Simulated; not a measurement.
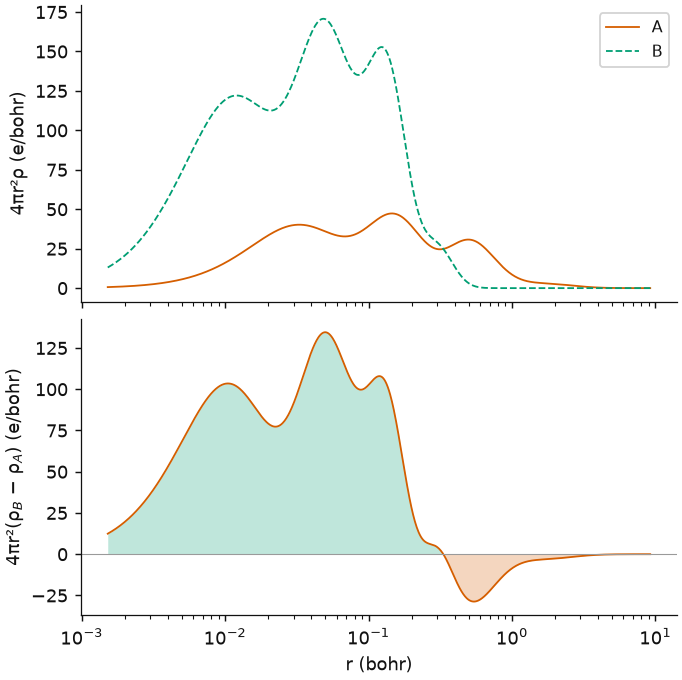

Two nuclei with the same 33 electrons, [Ar] 3d10 4s2 4p3 (high spin), were computed: As; Pu⁶¹⁺. Method: non-relativistic Kohn-Sham, PBE, spin-polarised, spherical densities, point nucleus; computed with the in-house radial solver.

The plot shows both radial densities and the radial density of run B less that of run A; on the logarithmic r axis, areas aren't charges.

**Assign A and B and describe the change of the density.**

A is As; B is Pu⁶¹⁺. B holds 19 electrons more than A where the difference is positive (most at r = 0.050 bohr) and 19 electrons fewer where it is negative (most at r = 0.54 bohr), with no net change. The larger nuclear charge draws every shell in.

Timing: of two timed runs behind this, the shorter needed 0.15 s of wall time and the longer 0.19 s, on one thread (processor not recorded).
